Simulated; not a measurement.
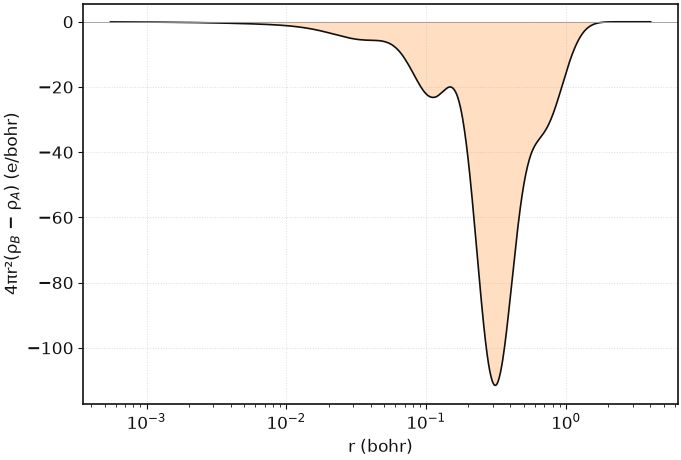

Two charge states of protactinium were computed: Pa¹⁵⁺ in [Xe] 4f14 5d8 (5d3/2: 4, 5d5/2: 4); Pa⁶²⁺ in [Ar] 3d10 4s1. Method: Dirac Kohn-Sham, LB94 model potential, spin-unpolarised, spherical densities, finite nucleus; computed with the in-house radial solver.

The plot shows the radial density of run B less that of run A; on the logarithmic r axis, areas aren't charges.

Question: Assign A and B and describe the change of the density.

Answer: A is Pa¹⁵⁺ in [Xe] 4f14 5d8 (5d3/2: 4, 5d5/2: 4); B is Pa⁶²⁺ in [Ar] 3d10 4s1. B holds hardly more charge than A anywhere and 47 electrons fewer where it is negative (most at r = 0.31 bohr), a net change of −47.

Run times: of two timed runs behind this, the shorter took 0.09 s of wall time and the longer 0.17 s, on one thread (processor not recorded).
